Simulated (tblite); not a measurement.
Geometry relaxation of C₆H₈P (charge −1)

C₆H₈P, charge −1, computed with GFN2-xTB geometry optimisation, gas phase (tblite 0.8.0).

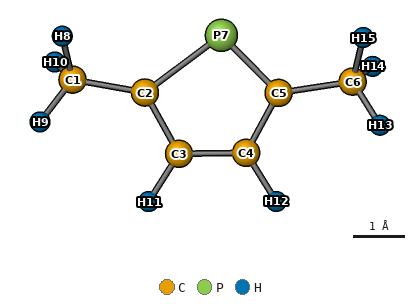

Figure 1. The input geometry (ball-and-stick view, seen on its broad side; atoms are numbered from 1 in the order of the input).

The input:
```
{"job": {"kind": "relax", "xc": "GFN2-xTB", "basis": "xTB"}, "charge": -1, "multiplicity": 1}
C     -2.792300     0.298000    -0.393700
C     -1.350700     0.121700    -0.321100
C     -0.625600    -1.023900    -0.052200
C      0.698300    -0.938100    -0.039600
C      1.289100     0.257100    -0.254100
C      2.741000     0.550800    -0.280900
P      0.110400     1.308400    -0.516300
H     -3.002100     1.307800     0.090100
H     -3.378900    -0.438300     0.186700
H     -3.196900     0.358500    -1.427000
H     -1.185100    -1.980700     0.123900
H      1.335600    -1.845400     0.174600
H      3.337800    -0.141100     0.356700
H      3.078100     0.591800    -1.335300
H      2.936900     1.581300     0.160700
```

The first line tells a small driver script what to run in tblite; the rest is the geometry in Å.

Hardware: 1 CPU thread, shared host.

Command:
```bash
OMP_NUM_THREADS=1 python <driver script> task.json out
```

Log:
```
step      E/eV     max force
  0    -532.41887    8.993
  1    -533.44162    2.884
  2    -533.62994    1.530
  3    -533.71677    0.864
  4    -533.75809    0.654
  5    -533.77989    0.357
  6    -533.79143    0.306
  7    -533.80077    0.228
  8    -533.80836    0.199
  9    -533.81369    0.185
 10    -533.81722    0.172
 11    -533.81944    0.134
 12    -533.82079    0.082
 13    -533.82168    0.067
 14    -533.82231    0.071
 15    -533.82266    0.050
 16    -533.82282    0.029
 17    -533.82294    0.030
 18    -533.82309    0.045
 19    -533.82325    0.045
 20    -533.82340    0.035
 21    -533.82354    0.044
 22    -533.82376    0.060
 23    -533.82409    0.089
 24    -533.82444    0.085
 25    -533.82468    0.045
 26    -533.82479    0.023
 27    -533.82487    0.030
 28    -533.82496    0.042
 29    -533.82505    0.038
 30    -533.82513    0.021
 31    -533.82520    0.022
 32    -533.82528    0.027
 33    -533.82539    0.038
 34    -533.82550    0.037
 35    -533.82562    0.029
 36    -533.82575    0.028
 37    -533.82589    0.032
 38    -533.82604    0.036
 39    -533.82617    0.034
 40    -533.82629    0.030
 41    -533.82641    0.033
 42    -533.82652    0.028
 43    -533.82663    0.028
 44    -533.82675    0.028
 45    -533.82687    0.027
 46    -533.82703    0.032
 47    -533.82727    0.036
 48    -533.82766    0.046
 49    -533.82820    0.061
 50    -533.82879    0.066
 51    -533.82938    0.061
 52    -533.83002    0.061
 53    -533.83051    0.121
 54    -533.83146    0.074
 55    -533.83238    0.060
 56    -533.83392    0.126
 57    -533.83457    0.082
 58    -533.83575    0.080
 59    -533.82843    0.381
 60    -533.83783    0.091
 61    -533.83876    0.042
 62    -533.83865    0.167
 63    -533.83980    0.033
 64    -533.84010    0.035
 65    -533.84052    0.071
 66    -533.84078    0.050
 67    -533.84120    0.028
 68    -533.84137    0.022
 69    -533.84162    0.033
 70    -533.84179    0.037
 71    -533.84196    0.031
 72    -533.84207    0.021
 73    -533.84215    0.025
 74    -533.84222    0.016
 75    -533.84228    0.016
 76    -533.84232    0.009
```

Trajectory as extended XYZ (Å, eV, eV/Å), 15 of the 77 frames kept, from step=0 to step=76:
```
15
Properties=species:S:1:pos:R:3:forces:R:3 step=0 energy=-532.41887
C    -2.7923    0.2980   -0.3937   -1.1920   1.8440   0.5020
C    -1.3507    0.1217   -0.3211    4.1800   0.4920  -0.1260
C    -0.6256   -1.0239   -0.0522   -4.4860  -1.4280   0.0220
C     0.6983   -0.9381   -0.0396    3.7870  -4.0200   0.9930
C     1.2891    0.2571   -0.2541    3.4070  -2.5480   0.7750
C     2.7410    0.5508   -0.2809    0.9880   1.1430   0.5270
P     0.1104    1.3084   -0.5163   -6.8580   5.6570  -1.3550
H    -3.0021    1.3078    0.0901   -0.1600  -0.9040  -0.5840
H    -3.3789   -0.4383    0.1867    0.4120   0.0180  -0.3130
H    -3.1969    0.3585   -1.4270    0.1840  -0.1680   0.4120
H    -1.1851   -1.9807    0.1239    0.5440   0.4700  -0.0460
H     1.3356   -1.8454    0.1746   -0.4720   0.5170  -0.1180
H     3.3378   -0.1411    0.3567   -0.3440   0.1200  -0.7360
H     3.0781    0.5918   -1.3353    0.2510  -0.2620   0.6040
H     2.9369    1.5813    0.1607   -0.2410  -0.9320  -0.5570
15
Properties=species:S:1:pos:R:3:forces:R:3 step=5 energy=-533.77989
C    -2.7609    0.3481   -0.3789   -0.0410   0.0750   0.0220
C    -1.2632    0.1438   -0.3272    0.0010  -0.1790   0.0870
C    -0.6547   -1.0664   -0.0565   -0.1220  -0.1030   0.0000
C     0.7436   -1.0121   -0.0169    0.0740  -0.0410   0.0140
C     1.2455    0.2549   -0.2434    0.2590  -0.1490   0.0460
C     2.7287    0.5762   -0.2702   -0.1530   0.0500  -0.0170
P    -0.0535    1.4156   -0.5390    0.0100  -0.0460   0.0530
H    -3.0260    1.3047    0.0738    0.0250   0.0680  -0.0310
H    -3.3219   -0.4266    0.1609    0.3310  -0.0500   0.0400
H    -3.1705    0.3525   -1.3973    0.2340   0.0270  -0.0480
H    -1.2011   -1.9891    0.1266   -0.0730   0.0670  -0.0270
H     1.3596   -1.8947    0.1870   -0.0810   0.2970  -0.0500
H     3.3296   -0.1419    0.3105   -0.3260   0.0290  -0.1420
H     3.1114    0.5752   -1.2994   -0.0340  -0.0460   0.0830
H     2.9290    1.5679    0.1424   -0.1040   0.0020  -0.0310
15
Properties=species:S:1:pos:R:3:forces:R:3 step=11 energy=-533.81944
C    -2.7405    0.3584   -0.3752    0.0330  -0.0250   0.0000
C    -1.2540    0.1399   -0.3107    0.0250  -0.0230   0.0360
C    -0.6625   -1.0801   -0.0542   -0.0210   0.0290   0.0230
C     0.7355   -1.0158   -0.0174    0.0810  -0.0220  -0.0060
C     1.2359    0.2492   -0.2452    0.0370  -0.0140  -0.0330
C     2.7048    0.5844   -0.2776   -0.1020  -0.0650   0.0000
P    -0.0552    1.4104   -0.5242   -0.0200   0.1330  -0.0010
H    -3.0177    1.3181    0.0660    0.0260  -0.0370  -0.0050
H    -3.2523   -0.4396    0.1715   -0.0330   0.0420  -0.0350
H    -3.1110    0.3566   -1.4071    0.0350  -0.0370   0.0260
H    -1.2265   -1.9934    0.1229    0.0170   0.0580  -0.0190
H     1.3714   -1.8724    0.1860    0.0010  -0.0220  -0.0060
H     3.2682   -0.1535    0.2994    0.0100   0.0110   0.0510
H     3.1020    0.5696   -1.2986   -0.0520   0.0200  -0.0120
H     2.8974    1.5762    0.1369   -0.0380  -0.0490  -0.0200
15
Properties=species:S:1:pos:R:3:forces:R:3 step=16 energy=-533.82282
C    -2.7332    0.3563   -0.3744   -0.0050   0.0030   0.0040
C    -1.2482    0.1434   -0.3028   -0.0060   0.0110   0.0150
C    -0.6594   -1.0764   -0.0500   -0.0020   0.0020  -0.0020
C     0.7388   -1.0169   -0.0197   -0.0080  -0.0020  -0.0020
C     1.2328    0.2482   -0.2509   -0.0050   0.0020   0.0120
C     2.6968    0.5786   -0.2792    0.0160   0.0150   0.0000
P    -0.0543    1.4192   -0.5190    0.0040  -0.0080   0.0160
H    -3.0114    1.3152    0.0644   -0.0050   0.0120  -0.0060
H    -3.2522   -0.4377    0.1692   -0.0190  -0.0030  -0.0050
H    -3.0966    0.3501   -1.4075    0.0180  -0.0150  -0.0070
H    -1.2279   -1.9859    0.1199   -0.0060  -0.0030   0.0050
H     1.3742   -1.8733    0.1840    0.0090  -0.0130  -0.0150
H     3.2606   -0.1531    0.3058    0.0120  -0.0040  -0.0100
H     3.0904    0.5703   -1.3010    0.0070  -0.0250  -0.0120
H     2.8850    1.5699    0.1336   -0.0080   0.0270   0.0080
15
Properties=species:S:1:pos:R:3:forces:R:3 step=22 energy=-533.82376
C    -2.7332    0.3567   -0.3729    0.0100   0.0030  -0.0070
C    -1.2484    0.1459   -0.2902    0.0050   0.0050   0.0030
C    -0.6600   -1.0760   -0.0477    0.0260  -0.0080   0.0110
C     0.7395   -1.0193   -0.0215   -0.0250   0.0090  -0.0010
C     1.2335    0.2474   -0.2463   -0.0230   0.0020  -0.0020
C     2.6971    0.5805   -0.2801    0.0150  -0.0070  -0.0020
P    -0.0536    1.4220   -0.5058    0.0050  -0.0490   0.0350
H    -3.0144    1.3188    0.0572   -0.0140   0.0010  -0.0180
H    -3.2612   -0.4347    0.1662    0.0070   0.0040   0.0150
H    -3.0819    0.3412   -1.4108   -0.0040   0.0120  -0.0120
H    -1.2310   -1.9843    0.1215    0.0070  -0.0030  -0.0020
H     1.3760   -1.8783    0.1729   -0.0150   0.0120  -0.0140
H     3.2654   -0.1495    0.3038   -0.0030   0.0240   0.0130
H     3.0888    0.5620   -1.3036   -0.0100   0.0240   0.0150
H     2.8789    1.5756    0.1299    0.0190  -0.0270  -0.0340
15
Properties=species:S:1:pos:R:3:forces:R:3 step=27 energy=-533.82487
C    -2.7326    0.3575   -0.3739   -0.0060   0.0030  -0.0020
C    -1.2491    0.1467   -0.2721   -0.0030  -0.0060  -0.0050
C    -0.6609   -1.0780   -0.0415   -0.0100   0.0030  -0.0030
C     0.7378   -1.0223   -0.0234    0.0160  -0.0060   0.0040
C     1.2335    0.2453   -0.2392    0.0130  -0.0010   0.0050
C     2.6976    0.5800   -0.2820   -0.0110   0.0040  -0.0010
P    -0.0534    1.4217   -0.4778   -0.0050   0.0280   0.0100
H    -3.0233    1.3238    0.0401    0.0090   0.0090  -0.0020
H    -3.2688   -0.4278    0.1667    0.0100   0.0040  -0.0030
H    -3.0641    0.3336   -1.4176   -0.0150  -0.0100   0.0050
H    -1.2327   -1.9866    0.1233    0.0110  -0.0080  -0.0100
H     1.3745   -1.8838    0.1535    0.0000  -0.0150   0.0050
H     3.2728   -0.1393    0.3076   -0.0080  -0.0010   0.0060
H     3.0853    0.5580   -1.3062   -0.0090  -0.0160  -0.0100
H     2.8792    1.5791    0.1147    0.0060   0.0130   0.0030
15
Properties=species:S:1:pos:R:3:forces:R:3 step=33 energy=-533.82539
C    -2.7322    0.3588   -0.3753    0.0070  -0.0030   0.0040
C    -1.2487    0.1472   -0.2667   -0.0050   0.0050  -0.0080
C    -0.6602   -1.0787   -0.0417    0.0110   0.0030  -0.0120
C     0.7393   -1.0233   -0.0232   -0.0220   0.0050  -0.0020
C     1.2338    0.2464   -0.2310   -0.0200   0.0030   0.0080
C     2.6963    0.5817   -0.2823    0.0130  -0.0020   0.0060
P    -0.0533    1.4263   -0.4576   -0.0100  -0.0370   0.0010
H    -3.0222    1.3294    0.0293    0.0060  -0.0040   0.0000
H    -3.2694   -0.4226    0.1691   -0.0030   0.0050   0.0160
H    -3.0637    0.3253   -1.4190    0.0070  -0.0050   0.0030
H    -1.2281   -1.9914    0.1172    0.0010   0.0180  -0.0180
H     1.3723   -1.8899    0.1459    0.0070   0.0200   0.0010
H     3.2723   -0.1331    0.3116    0.0110  -0.0040   0.0080
H     3.0781    0.5478   -1.3087   -0.0010  -0.0060   0.0020
H     2.8815    1.5843    0.1048   -0.0030   0.0020  -0.0090
15
Properties=species:S:1:pos:R:3:forces:R:3 step=38 energy=-533.82604
C    -2.7312    0.3580   -0.3750   -0.0150   0.0070   0.0040
C    -1.2493    0.1466   -0.2640    0.0030  -0.0060   0.0050
C    -0.6593   -1.0801   -0.0501   -0.0090  -0.0090   0.0060
C     0.7384   -1.0223   -0.0240    0.0210  -0.0040  -0.0040
C     1.2321    0.2500   -0.2149    0.0160  -0.0020  -0.0210
C     2.6956    0.5815   -0.2793   -0.0090   0.0000  -0.0020
P    -0.0562    1.4284   -0.4337    0.0090   0.0280  -0.0120
H    -3.0157    1.3353    0.0153   -0.0110   0.0150   0.0040
H    -3.2716   -0.4124    0.1820   -0.0010   0.0010   0.0080
H    -3.0621    0.3110   -1.4182   -0.0040  -0.0120   0.0000
H    -1.2249   -1.9944    0.0978   -0.0270  -0.0200  -0.0140
H     1.3731   -1.8881    0.1381    0.0160  -0.0060   0.0020
H     3.2759   -0.1255    0.3208   -0.0030   0.0220   0.0100
H     3.0676    0.5284   -1.3087    0.0060  -0.0050   0.0090
H     2.8832    1.5917    0.0863    0.0080  -0.0100   0.0040
15
Properties=species:S:1:pos:R:3:forces:R:3 step=43 energy=-533.82663
C    -2.7322    0.3592   -0.3724    0.0100  -0.0040   0.0040
C    -1.2492    0.1460   -0.2611   -0.0050   0.0030   0.0070
C    -0.6593   -1.0832   -0.0563   -0.0010   0.0110  -0.0040
C     0.7394   -1.0230   -0.0267   -0.0090  -0.0070  -0.0080
C     1.2317    0.2516   -0.2089   -0.0020  -0.0100  -0.0030
C     2.6949    0.5817   -0.2770    0.0050   0.0020   0.0000
P    -0.0568    1.4315   -0.4195   -0.0080  -0.0170  -0.0040
H    -3.0141    1.3431    0.0049   -0.0010  -0.0120  -0.0140
H    -3.2736   -0.4025    0.1964    0.0060   0.0120   0.0040
H    -3.0637    0.2956   -1.4152   -0.0050   0.0000   0.0190
H    -1.2290   -1.9994    0.0754    0.0200   0.0200  -0.0020
H     1.3790   -1.8864    0.1325   -0.0110  -0.0040  -0.0080
H     3.2781   -0.1133    0.3334   -0.0090  -0.0110   0.0140
H     3.0633    0.5111   -1.3061    0.0240   0.0000  -0.0020
H     2.8871    1.5960    0.0731   -0.0140   0.0170  -0.0020
15
Properties=species:S:1:pos:R:3:forces:R:3 step=49 energy=-533.82820
C    -2.7321    0.3604   -0.3595   -0.0160   0.0100  -0.0040
C    -1.2501    0.1486   -0.2442    0.0190   0.0140  -0.0500
C    -0.6576   -1.0848   -0.0783    0.0210  -0.0200  -0.0070
C     0.7410   -1.0280   -0.0468   -0.0170   0.0300  -0.0080
C     1.2330    0.2511   -0.2001   -0.0230   0.0250  -0.0260
C     2.6960    0.5835   -0.2693    0.0100   0.0000   0.0070
P    -0.0578    1.4352   -0.3788    0.0360   0.0020   0.0120
H    -3.0118    1.3638   -0.0402    0.0190   0.0300   0.0310
H    -3.2767   -0.3647    0.2508   -0.0010  -0.0170   0.0310
H    -3.0714    0.2429   -1.3939    0.0040  -0.0300  -0.0360
H    -1.2260   -2.0045    0.0106   -0.0140  -0.0380   0.0460
H     1.3804   -1.8940    0.0998   -0.0220  -0.0020  -0.0340
H     3.2717   -0.0785    0.3858   -0.0030   0.0430  -0.0100
H     3.0796    0.4584   -1.2897   -0.0030  -0.0030   0.0460
H     2.8775    1.6183    0.0262   -0.0100  -0.0450   0.0020
15
Properties=species:S:1:pos:R:3:forces:R:3 step=54 energy=-533.83146
C    -2.7357    0.3636   -0.3434    0.0310  -0.0100  -0.0100
C    -1.2493    0.1520   -0.2555   -0.0280  -0.0390   0.0230
C    -0.6578   -1.0870   -0.1122   -0.0610   0.0210  -0.0150
C     0.7384   -1.0288   -0.0803    0.0230  -0.0470  -0.0300
C     1.2335    0.2511   -0.2166    0.0390  -0.0390   0.0340
C     2.6975    0.5842   -0.2561   -0.0310   0.0000   0.0090
P    -0.0535    1.4390   -0.3597   -0.0630   0.0180  -0.0290
H    -3.0013    1.3876   -0.0732    0.0240  -0.0550  -0.0330
H    -3.2656   -0.3229    0.3273    0.0360   0.0470  -0.0440
H    -3.0955    0.1786   -1.3637   -0.0180   0.0190   0.0670
H    -1.2206   -2.0144   -0.0386   -0.0080   0.0530   0.0350
H     1.3684   -1.9032    0.0517    0.0380   0.0080  -0.0410
H     3.2553   -0.0306    0.4542    0.0180  -0.0160   0.0540
H     3.1245    0.4064   -1.2484   -0.0190  -0.0240  -0.0490
H     2.8574    1.6325   -0.0131    0.0190   0.0640   0.0270
15
Properties=species:S:1:pos:R:3:forces:R:3 step=60 energy=-533.83783
C    -2.7334    0.3652   -0.3233    0.0470   0.0050   0.0040
C    -1.2489    0.1490   -0.2553    0.0110   0.0000  -0.0250
C    -0.6575   -1.0942   -0.1629   -0.0110   0.0200   0.0150
C     0.7397   -1.0367   -0.1360   -0.0190  -0.0390   0.0240
C     1.2338    0.2492   -0.2126   -0.0170  -0.0200  -0.0020
C     2.6969    0.5877   -0.2313   -0.0550   0.0000   0.0090
P    -0.0565    1.4401   -0.3168    0.0040  -0.0070  -0.0050
H    -2.9787    1.4110   -0.1466   -0.0020   0.0380  -0.0020
H    -3.2467   -0.2432    0.4251   -0.0400  -0.0270   0.0440
H    -3.1301    0.0864   -1.3048   -0.0130  -0.0080  -0.0330
H    -1.2276   -2.0178   -0.1074    0.0240   0.0150   0.0010
H     1.3718   -1.9146   -0.0421    0.0330   0.0050  -0.0340
H     3.2357    0.0544    0.5553    0.0160  -0.0490   0.0550
H     3.1552    0.3168   -1.1870    0.0150  -0.0240  -0.0520
H     2.8420    1.6548   -0.0818    0.0060   0.0910   0.0030
15
Properties=species:S:1:pos:R:3:forces:R:3 step=65 energy=-533.84052
C    -2.7319    0.3670   -0.3049   -0.0300   0.0030   0.0010
C    -1.2472    0.1469   -0.2606   -0.0080  -0.0060  -0.0150
C    -0.6564   -1.0987   -0.2015   -0.0140   0.0070   0.0130
C     0.7408   -1.0450   -0.1791    0.0000   0.0090   0.0310
C     1.2333    0.2442   -0.2158    0.0070  -0.0110  -0.0060
C     2.6946    0.5911   -0.2097    0.0260   0.0010  -0.0050
P    -0.0553    1.4381   -0.2889    0.0030  -0.0050   0.0050
H    -2.9615    1.4290   -0.2062   -0.0080  -0.0520   0.0050
H    -3.2301   -0.1770    0.5069    0.0060   0.0520  -0.0480
H    -3.1606    0.0136   -1.2519    0.0300   0.0150   0.0570
H    -1.2308   -2.0196   -0.1622    0.0260  -0.0170  -0.0200
H     1.3765   -1.9242   -0.1244    0.0050   0.0160  -0.0090
H     3.2114    0.1232    0.6375   -0.0370   0.0200  -0.0510
H     3.1856    0.2475   -1.1289   -0.0070   0.0160   0.0510
H     2.8272    1.6718   -0.1377    0.0010  -0.0490  -0.0090
15
Properties=species:S:1:pos:R:3:forces:R:3 step=71 energy=-533.84196
C    -2.7319    0.3697   -0.2943   -0.0150  -0.0040   0.0050
C    -1.2478    0.1436   -0.2591   -0.0030   0.0000   0.0170
C    -0.6552   -1.1024   -0.2197    0.0010   0.0050  -0.0100
C     0.7420   -1.0462   -0.1930    0.0000   0.0060  -0.0300
C     1.2328    0.2437   -0.2127   -0.0070  -0.0030  -0.0080
C     2.6933    0.5916   -0.2005    0.0050  -0.0010   0.0030
P    -0.0571    1.4364   -0.2636   -0.0050  -0.0010   0.0070
H    -2.9577    1.4349   -0.2421    0.0120  -0.0100  -0.0150
H    -3.2272   -0.1257    0.5480    0.0090  -0.0050  -0.0050
H    -3.1717   -0.0287   -1.2157    0.0020   0.0080   0.0080
H    -1.2224   -2.0287   -0.2125    0.0020   0.0030   0.0070
H     1.3817   -1.9238   -0.1689   -0.0070   0.0060   0.0160
H     3.1931    0.1651    0.6765    0.0000   0.0130  -0.0160
H     3.2008    0.2047   -1.0916   -0.0050   0.0010   0.0160
H     2.8231    1.6737   -0.1784    0.0120  -0.0170   0.0050
15
Properties=species:S:1:pos:R:3:forces:R:3 step=76 energy=-533.84232
C    -2.7326    0.3698   -0.2874    0.0040  -0.0020   0.0000
C    -1.2487    0.1416   -0.2567    0.0000   0.0010  -0.0060
C    -0.6549   -1.1040   -0.2344    0.0000  -0.0030  -0.0030
C     0.7422   -1.0464   -0.2112   -0.0010   0.0020   0.0020
C     1.2318    0.2438   -0.2142    0.0030   0.0050  -0.0060
C     2.6922    0.5919   -0.1939    0.0040   0.0020  -0.0020
P    -0.0594    1.4357   -0.2499    0.0010   0.0000   0.0070
H    -2.9511    1.4371   -0.2657   -0.0070  -0.0010   0.0020
H    -3.2221   -0.0994    0.5729   -0.0040   0.0000  -0.0020
H    -3.1809   -0.0522   -1.1937    0.0040  -0.0050   0.0050
H    -1.2198   -2.0316   -0.2348   -0.0050   0.0050   0.0000
H     1.3825   -1.9233   -0.1925   -0.0010  -0.0020   0.0030
H     3.1837    0.1918    0.6996   -0.0050  -0.0070   0.0020
H     3.2095    0.1799   -1.0673    0.0000   0.0000   0.0010
H     2.8232    1.6735   -0.1986    0.0050   0.0040  -0.0030
```

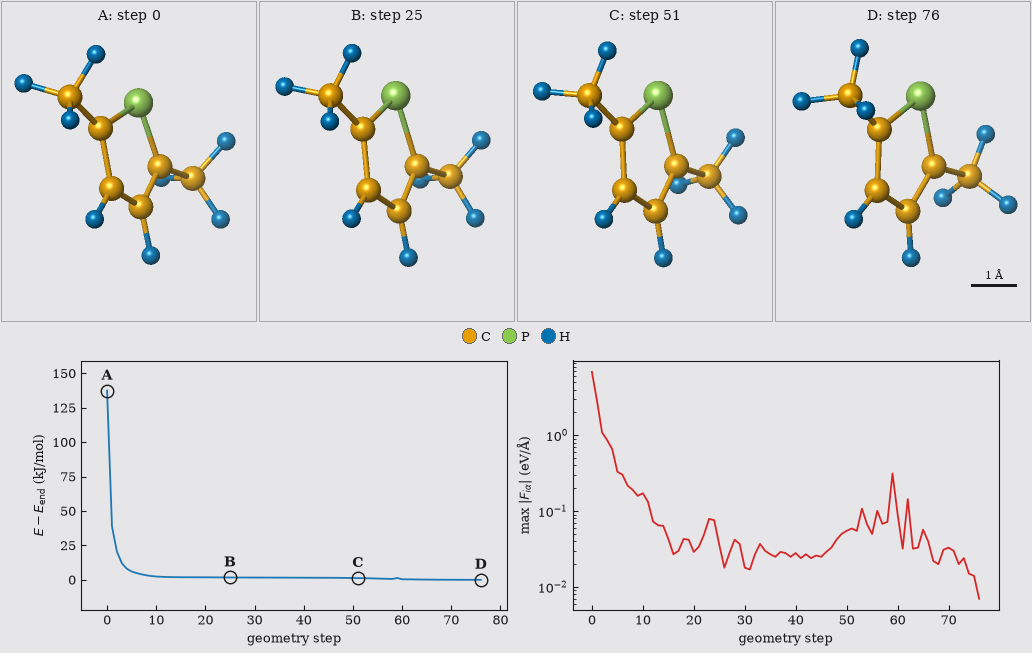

Figure 2. Frames of the relaxation (ball-and-stick view, seen at a tilt) above the curves, on which the letters mark them (steps are counted from 0).

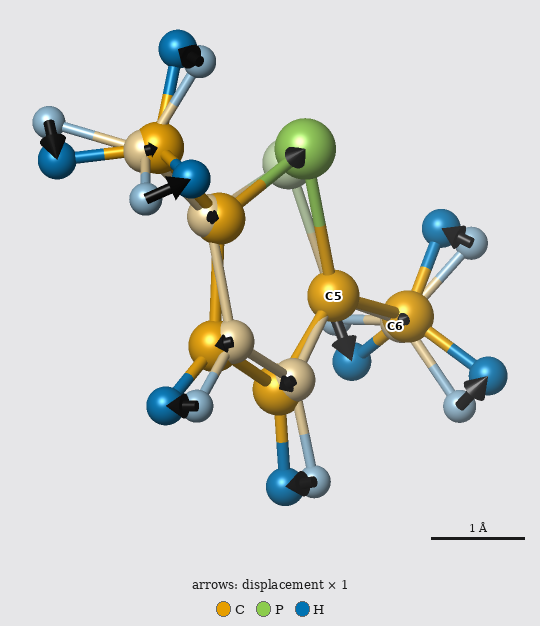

Figure 3. Start (faint) and end (solid) with the displacements as black arrows, at true length (ball-and-stick view, seen at a tilt). The two geometries are laid on each other by the best rigid fit. H9 moves most after the best rigid fit: 0.54 Å. By element the largest moves are H 0.54 Å, P 0.34 Å, C 0.21 Å. Among the contacts that change: C5–P7 1.601 → 1.758 Å, C2–P7 1.892 → 1.758 Å, C3–C4 1.327 → 1.398 Å, C1–H8 1.139 → 1.090 Å. Among the angles that change: C3–C2–P7 97.7° → 111.9°, C1–C2–P7 133.2° → 123.8°, C2–P7–C5 98.0° → 89.9°. After 76 geometry steps the energy has fallen by 137.3 kJ/mol. The largest force component goes from 6.9 to 0.007 eV/Å. (Atoms are counted from 1 in the order of the input.)

Key numbers:

- outcome: converged
- total energy: −533.8423 eV
- peak memory: 0.18 GiB

Timing: the GFN2-xTB geometry optimisation behind this (15 atoms in its input) took 0.44 s of wall time on one thread of Arm Neoverse V1. The machine was shared with other jobs, which can slow a run.
